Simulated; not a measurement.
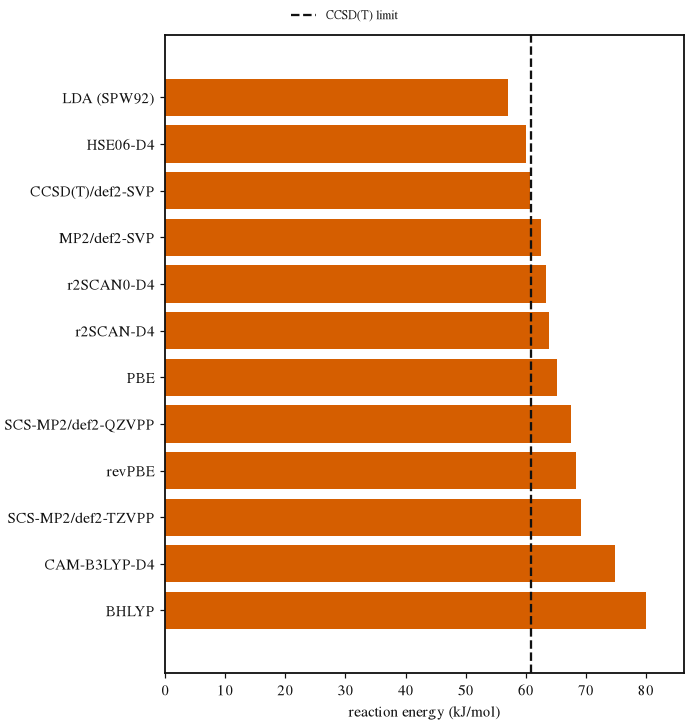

Electronic reaction energy of AlH₂SOF ([OH][Al]([F])[SH]) + BNH₄ (BN) → AlBNH₄SF (B[NH][Al]([F])[SH]) + H₂O (O) (SMILES in brackets) at several levels (functionals in def2-TZVPP unless a basis is named), isolated molecules at PBE0-D4 triple-zeta geometries, minima by their frequencies, no zero-point or thermal terms. The line is frozen-core CCSD(T) at the basis limit (MP2 extrapolated from triple and quadruple zeta, plus CCSD(T) less MP2 in a smaller set). No dispersion term is added to PBE, revPBE and BHLYP. The distance of CCSD(T)/def2-SVP, MP2/def2-SVP, SCS-MP2/def2-QZVPP and SCS-MP2/def2-TZVPP to the limit includes basis error.

What range do the values span, the line included?

From 57.0 kJ/mol (LDA (SPW92)) to 80.0 kJ/mol (BHLYP).

Give the values.

```tsv
level	kJ/mol	less CCSD(T) limit
LDA (SPW92)	57.0	−3.8
HSE06-D4	60.1	−0.7
CCSD(T)/def2-SVP	60.7	−0.1
MP2/def2-SVP	62.6	1.7
r2SCAN0-D4	63.3	2.5
r2SCAN-D4	63.9	3.1
PBE	65.2	4.4
SCS-MP2/def2-QZVPP	67.5	6.7
revPBE	68.3	7.5
SCS-MP2/def2-TZVPP	69.2	8.3
CAM-B3LYP-D4	74.8	14.0
BHLYP	80.0	19.2
CCSD(T) limit	60.8	0.0
```

Known limits of this run: one conformer of each flexible molecule.
